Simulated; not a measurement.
**Molecular dynamics of B2SiH6 (part 2 of 2)**

The same run, continued: B2SiH6, SMILES BB[SiH3]; RKS BLYP-d3bjatm/6-31G*. The geometry comes from this level: PBE0-D4/def2-TZVP.

Geometry of the input (Å):
```
B  -1.2235  0.9562  -0.7500
B  0.3275  0.5686  -0.5799
Si 0.7426  -0.9030  0.7487
H  -1.9397  0.3757  -1.5195
H  -1.7557  1.7643  -0.0387
H  1.2806  1.0335  -1.1347
H  1.4455  -2.0054  0.0334
H  1.6567  -0.3565  1.7911
H  -0.4457  -1.4797  1.4325
```

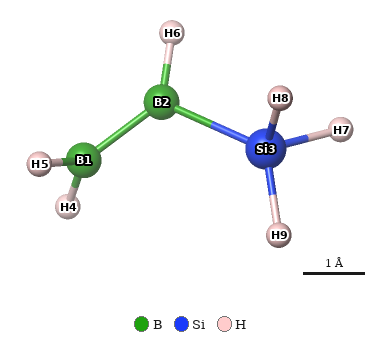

**Figure 1.** The geometry at step 25 of the log (ball-and-stick view, seen at a tilt; atoms are numbered from 1 in the order of the input).

```
Total energy: -9324.23606838 eV, -342.6593553187 hartree
Atom 0 at    -1.249348     0.912807    -0.815834 Å, force     0.949668    -0.379953     0.457624 eV/Å
Atom 1 at     0.366363     0.553229    -0.622303 Å, force    -0.307442    -0.255146    -0.647700 eV/Å
Atom 2 at     0.748193    -0.934973     0.788575 Å, force    -0.286527     0.469289    -0.464193 eV/Å
Atom 3 at    -1.968843     0.349651    -1.604278 Å, force     0.122377     0.014607    -0.107977 eV/Å
Atom 4 at    -1.830921     1.538398     0.033105 Å, force    -0.037318     0.220395    -0.035294 eV/Å
Atom 5 at     1.449983     0.886474    -1.142721 Å, force    -0.868967    -0.004397     0.473903 eV/Å
Atom 6 at     1.905804    -1.732164     0.284244 Å, force     0.095729    -0.114286     0.212857 eV/Å
Atom 7 at     1.112453     0.018924     1.874739 Å, force     0.332598    -0.028652     0.322709 eV/Å
Atom 8 at    -0.301588    -1.839070     1.370547 Å, force    -0.000119     0.078142    -0.211929 eV/Å
Dipole moment:     0.058983    -0.008105    -0.028156 e Å
```

## Trajectory as extended XYZ (Å, eV, eV/Å), 11 of the 51 frames kept, from step=0 to step=50
```
9
Properties=species:S:1:pos:R:3:forces:R:3 step=0 time_fs=0.0 energy=-9324.42479 temperature=444.4
B    -1.2235    0.9562   -0.7500    0.0672   0.0114  -0.0190
B     0.3275    0.5686   -0.5799   -0.0105   0.0778  -0.0718
Si    0.7426   -0.9030    0.7487   -0.0441   0.0314  -0.0245
H    -1.9397    0.3757   -1.5195   -0.1335  -0.0651  -0.0916
H    -1.7557    1.7643   -0.0387   -0.1111   0.1020   0.0872
H     1.2806    1.0335   -1.1347    0.1303   0.0497  -0.0628
H     1.4455   -2.0054    0.0334    0.1007  -0.1589  -0.0658
H     1.6567   -0.3565    1.7911    0.1264   0.0417   0.1483
H    -0.4457   -1.4797    1.4325   -0.1255  -0.0901   0.0999
9
Properties=species:S:1:pos:R:3:forces:R:3 step=5 time_fs=2.5 energy=-9324.26205 temperature=292.7
B    -1.2139    0.9508   -0.7529   -0.1871   0.6724   0.3431
B     0.3145    0.5723   -0.6014   -1.2001  -1.0117   1.2833
Si    0.7399   -0.9061    0.7526    0.8900   0.2389   0.6027
H    -1.9255    0.4346   -1.5223   -0.5913  -0.5312  -0.6366
H    -1.7754    1.7638   -0.0585    0.0669  -0.0031   0.1256
H     1.2189    1.0249   -1.0844    1.8804   0.8615  -1.0248
H     1.5462   -1.9871    0.0836   -0.0725   0.0297  -0.0387
H     1.6956   -0.3215    1.8584   -0.6785  -0.2957  -0.6784
H    -0.4018   -1.5755    1.4419   -0.1079   0.0393   0.0239
9
Properties=species:S:1:pos:R:3:forces:R:3 step=10 time_fs=5.0 energy=-9324.23158 temperature=253.5
B    -1.2052    0.9463   -0.7542   -1.2482   0.9861   0.1043
B     0.2978    0.5731   -0.6146    0.5818  -0.7403   0.9845
Si    0.7384   -0.9084    0.7569    1.3568  -0.0600   0.6938
H    -1.9327    0.4527   -1.5436   -0.3588  -0.4262  -0.4113
H    -1.7908    1.7742   -0.0687    0.2848  -0.2595   0.0023
H     1.2577    1.0448   -1.0777    0.7358   0.2906  -0.4426
H     1.6438   -1.9793    0.1392   -0.3556   0.3265  -0.0045
H     1.7072   -0.3068    1.8848   -0.9485  -0.3253  -0.8681
H    -0.3628   -1.6672    1.4406   -0.0482   0.2081  -0.0583
9
Properties=species:S:1:pos:R:3:forces:R:3 step=15 time_fs=7.5 energy=-9324.21614 temperature=249.9
B    -1.2013    0.9441   -0.7611   -2.2737   0.5621  -0.7999
B     0.2895    0.5767   -0.6191    2.4644  -0.2934   0.3211
Si    0.7419   -0.9084    0.7645    1.1211  -0.3246   0.3360
H    -1.9584    0.4289   -1.5977    0.4348   0.1010   0.4527
H    -1.7905    1.7637   -0.0773    0.2118  -0.2217   0.0271
H     1.3318    1.0674   -1.1057   -0.8557  -0.4346   0.3180
H     1.7071   -1.9542    0.1996   -0.3644   0.3237  -0.1503
H     1.6659   -0.2977    1.8523   -0.6590  -0.0665  -0.4062
H    -0.3141   -1.7476    1.4382   -0.0794   0.3540  -0.0984
9
Properties=species:S:1:pos:R:3:forces:R:3 step=20 time_fs=10.0 energy=-9324.18649 temperature=228.3
B    -1.2075    0.9406   -0.7720   -1.9195   0.1925  -0.9853
B     0.2993    0.5748   -0.6180    2.2875  -0.2038   0.0007
Si    0.7474   -0.9076    0.7717    0.2899  -0.7687  -0.5679
H    -1.9705    0.4047   -1.6216    0.6569   0.3011   0.7130
H    -1.7825    1.7450   -0.0711    0.0829  -0.1173   0.0507
H     1.3657    1.0526   -1.1223   -1.1696  -0.5123   0.5063
H     1.7596   -1.9140    0.2612   -0.2168   0.1596  -0.3226
H     1.5761   -0.2870    1.8011    0.1665   0.5643   0.6998
H    -0.2736   -1.8005    1.4262   -0.1779   0.3846  -0.0946
9
Properties=species:S:1:pos:R:3:forces:R:3 step=25 time_fs=12.5 energy=-9324.26374 temperature=295.5
B    -1.2242    0.9371   -0.7828   -0.3199   0.1329  -0.2922
B     0.3226    0.5676   -0.6160    0.4129  -0.3447   0.1214
Si    0.7502   -0.9074    0.7750   -0.0349  -0.5804  -1.0352
H    -1.9388    0.3972   -1.6058    0.0913   0.0304   0.1752
H    -1.7730    1.7209   -0.0479   -0.0545  -0.0180   0.0438
H     1.3349    1.0162   -1.1181   -0.2748  -0.1068   0.1492
H     1.8031   -1.8497    0.3058    0.0873  -0.1649  -0.4350
H     1.4946   -0.2373    1.7900    0.5320   0.9027   1.2552
H    -0.2413   -1.8094    1.4142   -0.4395   0.1489   0.0176
9
Properties=species:S:1:pos:R:3:forces:R:3 step=30 time_fs=15.0 energy=-9324.25402 temperature=248.5
B    -1.2395    0.9305   -0.7928    1.1721   0.4805   0.7216
B     0.3484    0.5667   -0.6140   -2.1394  -0.9279   0.7750
Si    0.7488   -0.9098    0.7754    0.5829   0.2704  -0.2945
H    -1.9012    0.3965   -1.5917   -0.6480  -0.4486  -0.6115
H    -1.7753    1.6975   -0.0260   -0.0900  -0.0570  -0.0583
H     1.2896    0.9793   -1.0989    1.4813   0.6622  -0.6790
H     1.8505   -1.7920    0.3172    0.1447  -0.2521  -0.3106
H     1.4378   -0.1401    1.8394   -0.0044   0.2815   0.4253
H    -0.2347   -1.8071    1.4129   -0.4991  -0.0090   0.0320
9
Properties=species:S:1:pos:R:3:forces:R:3 step=35 time_fs=17.5 energy=-9324.28151 temperature=248.0
B    -1.2463    0.9249   -0.8021    1.2370   0.1692   0.5524
B     0.3616    0.5606   -0.6127   -2.0305  -0.6568   0.3901
Si    0.7488   -0.9150    0.7769    0.8140   0.8386   0.4989
H    -1.9132    0.3832   -1.6184   -0.3491  -0.2159  -0.2951
H    -1.7888    1.6576   -0.0064   -0.0982  -0.0306  -0.1118
H     1.3266    0.9548   -1.1129    0.9760   0.4669  -0.4012
H     1.8867   -1.7490    0.2907    0.0266  -0.2059  -0.0579
H     1.3834   -0.0336    1.8996   -0.3900  -0.4708  -0.4454
H    -0.2594   -1.8114    1.4187   -0.1859   0.1054  -0.1300
9
Properties=species:S:1:pos:R:3:forces:R:3 step=40 time_fs=20.0 energy=-9324.22248 temperature=209.2
B    -1.2486    0.9210   -0.8064    0.6649  -0.3855  -0.0038
B     0.3685    0.5561   -0.6118   -0.6282  -0.0732  -0.5194
Si    0.7479   -0.9226    0.7795    0.5165   1.1409   0.8119
H    -1.9572    0.3552   -1.6455    0.3616   0.2844   0.4035
H    -1.8132    1.6079    0.0173   -0.0375   0.0028  -0.1715
H     1.4121    0.9485   -1.1476   -0.6478  -0.1202   0.4327
H     1.9002   -1.7208    0.2772    0.0878  -0.2450   0.0743
H     1.3024    0.0439    1.9287   -0.3778  -0.8328  -0.7592
H    -0.2788   -1.8264    1.4224    0.0603   0.2285  -0.2686
9
Properties=species:S:1:pos:R:3:forces:R:3 step=45 time_fs=22.5 energy=-9324.16900 temperature=127.1
B    -1.2520    0.9163   -0.8101    0.5957  -0.5300   0.0340
B     0.3688    0.5541   -0.6151    0.0376   0.0346  -0.8755
Si    0.7493   -0.9290    0.7846    0.1498   0.9632   0.4338
H    -1.9826    0.3446   -1.6327    0.4941   0.3178   0.3861
H    -1.8311    1.5656    0.0315    0.0039   0.0912  -0.1415
H     1.4711    0.9260   -1.1603   -1.3642  -0.2620   0.7437
H     1.9061   -1.7239    0.2722    0.0573  -0.1507   0.1873
H     1.2056    0.0568    1.9151   -0.0955  -0.7015  -0.4929
H    -0.2924   -1.8419    1.3975    0.1213   0.2373  -0.2750
9
Properties=species:S:1:pos:R:3:forces:R:3 step=50 time_fs=25.0 energy=-9324.23573 temperature=192.4
B    -1.2493    0.9128   -0.8158    0.9497  -0.3800   0.4576
B     0.3664    0.5532   -0.6223   -0.3074  -0.2551  -0.6477
Si    0.7482   -0.9350    0.7886   -0.2865   0.4693  -0.4642
H    -1.9688    0.3497   -1.6043    0.1224   0.0146  -0.1080
H    -1.8309    1.5384    0.0331   -0.0373   0.2204  -0.0353
H     1.4500    0.8865   -1.1427   -0.8690  -0.0044   0.4739
H     1.9058   -1.7322    0.2842    0.0957  -0.1143   0.2129
H     1.1125    0.0189    1.8747    0.3326  -0.0287   0.3227
H    -0.3016   -1.8391    1.3705   -0.0001   0.0781  -0.2119
```

## Key numbers

```csv
quantity,value
outcome,finished
mean temperature over the second half,220 K
trajectory,"50 steps, 25 fs"
ensemble,nvt_langevin
temperature in the input,500 K
time step,0.5 fs
potential energy (last step),−9324.2361 eV
mean-field energy (last step),−9323.9161 eV
dispersion energy (last step),−0.3199 eV
SCF solution under orbital rotations (last step),stable
largest force (length of the vector) (last step),1.121 eV/Å
dipole moment (last step),0.32 D
hardware,"2 threads of INTEL XEON PLATINUM @ 2.10GHz, 23 GiB of memory available, shared host"
wall time,25 s (CPU time 46 s)
peak memory,0.35 GiB
```

So short a trajectory is not equilibrated. The logged temperature at the start can lie below the typed one, since it is counted over all degrees of freedom. The mean temperature stays far from the 500 K of the thermostat over the second half: the run isn't equilibrated.

Hardware used: 2 threads of Intel Xeon Platinum 8581C. The machine was shared, and the program was a development build.
